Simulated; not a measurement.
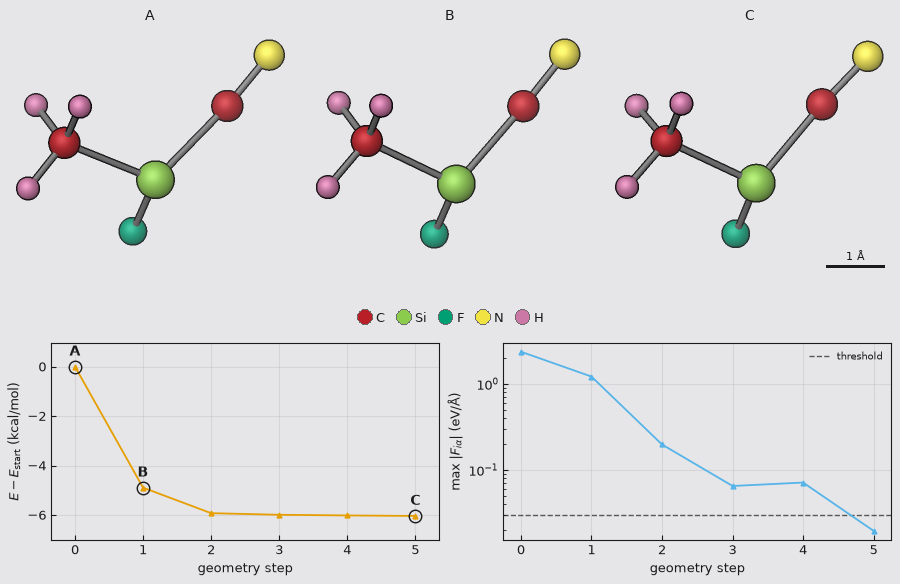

Frames of a relaxation of C₂H₃FNSi (multiplicity 2) (coarse preliminary run), marked on the history of the run. The picture is a ball-and-stick view, seen at a tilt.

The start comes from a force field.

Method: UKS PBE-D4/def2-SVP. Set-up: force threshold 0.03 eV/Å; at most 200 steps.

What happens along the run?

Answer. The atom that moves furthest after the best rigid fit is the F atom (0.13 Å). Largest moves by element: F 0.13 Å, C 0.10 Å, H 0.06 Å, Si 0.06 Å, N 0.05 Å. Near-neighbour distances that change, for instance: F–Si 1.576 → 1.642 Å, C–H 1.056 → 1.111 Å, C–Si 1.839 → 1.874 Å, C–H 1.132 → 1.108 Å. Bond angles that change, for instance: C–Si–C 116.6° → 109.6°, C–Si–F 105.9° → 110.5°, H–C–H 112.7° → 108.8°. Over 5 geometry steps the energy falls by 6.04 kcal/mol. Largest force component: 2.4 eV/Å at the start, 0.02 eV/Å at the end. Cost: 7 s on 4 threads of Intel Xeon @ 2.80GHz, with other jobs on the host. From step 0 to 1: the N atom moves most (0.09 Å), energy −4.90 kcal/mol. From step 1 to 5: F and N and H atoms move most (0.07 Å), energy −1.15 kcal/mol.

```json
{"step": "0", "E − E(0), kcal/mol": "0.00", "largest force component, eV/Å": "2.3715"}
{"step": "1", "E − E(0), kcal/mol": "-4.90", "largest force component, eV/Å": "1.2193"}
{"step": "2", "E − E(0), kcal/mol": "-5.93", "largest force component, eV/Å": "0.1984"}
{"step": "3", "E − E(0), kcal/mol": "-5.99", "largest force component, eV/Å": "0.0654"}
{"step": "4", "E − E(0), kcal/mol": "-6.02", "largest force component, eV/Å": "0.0717"}
{"step": "5", "E − E(0), kcal/mol": "-6.04", "largest force component, eV/Å": "0.0197"}
```
